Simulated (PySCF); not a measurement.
**C4H3F3N2S (SMILES Nc1nc(C(F)(F)F)cs1): density, localisation and related maps**

Input file:

```
{"job": {"kind": "nmr", "xc": "PBE0", "basis": "pcSseg-2"}, "charge": 0, "multiplicity": 1}
N      2.771923    -0.125535     0.082527
C      1.455833     0.171237    -0.105466
N      0.482166    -0.568358     0.325920
C     -0.714754     0.021589     0.046814
C     -1.969791    -0.677320     0.464538
F     -2.014500    -0.867648     1.786804
F     -2.084483    -1.878957    -0.110625
F     -3.050927     0.035852     0.123620
C     -0.682329     1.207752    -0.603788
S      0.954188     1.644905    -0.886046
H      2.942300    -1.079420     0.359023
H      3.436651     0.254328    -0.568702
H     -1.503074     1.828197    -0.922929
```

Run with:

```sh
OMP_NUM_THREADS=2 python probes_run.py task.json out
```

Geometry: PBE0-D3(BJ)/def2-TZVP.

Method: PySCF 2.14.0, PBE0/pcSseg-2, SCF density, gas phase, non-relativistic.

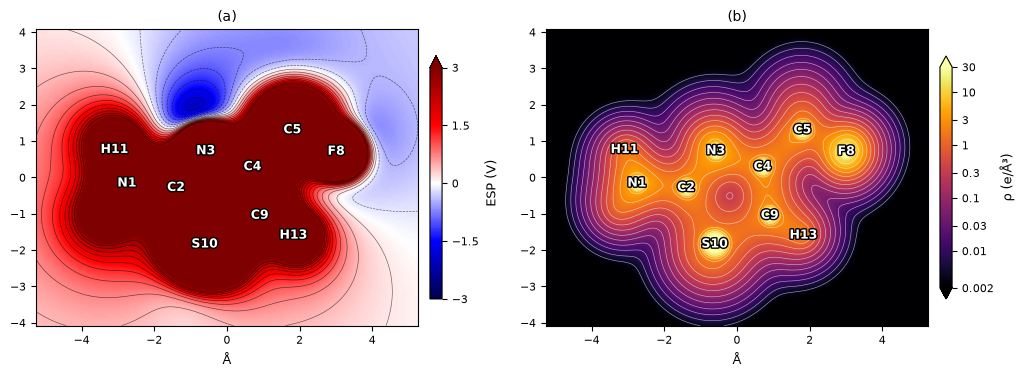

Figure 1. (a) molecular electrostatic potential; (b) electron density on the plane of atoms C4, C9 and S10.

Q: What do the fields say about this system?

A: The section cuts through N, C, F, S and H sites.
C–N (1.30 Å): ρ at the midpoint is about 2.7 e/Å³.
C–F (1.34 Å): the density is about 2.4 e/Å³ at the midpoint.
C–C (1.35 Å): the density is about 2.3 e/Å³ at the midpoint.
C–S (1.72 Å): ρ at the midpoint is about 1.5 e/Å³.
N–H (1.01 Å): ρ is about 3 e/Å³ halfway.
In this plane, outside the dense part of the molecule, the potential is most negative (−2.0 V) near N3.

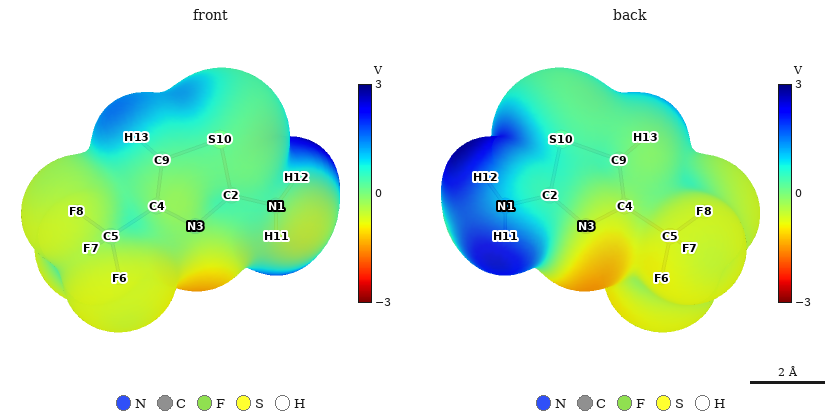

Figure 2. The molecular electrostatic potential painted on the density surface at 0.002 e/bohr³, seen from the front and from behind; red is negative and blue positive.

Q: Which sites attract a positive test charge, and which a negative one?

A: A positive charge is drawn to the negative regions and a negative charge to the positive ones. The most negative region (about −1.4 V) lies over N3, the most positive (about +2.7 V) over H12. N3 is a likely acceptor of a hydrogen bond.

Run time: the PBE0/pcSseg-2 NMR shielding run behind this (13 atoms in its input) took 62 s of wall time on 2 threads of AMD EPYC 7B13, with a peak memory of 2.7 GiB. The host was shared with other jobs.
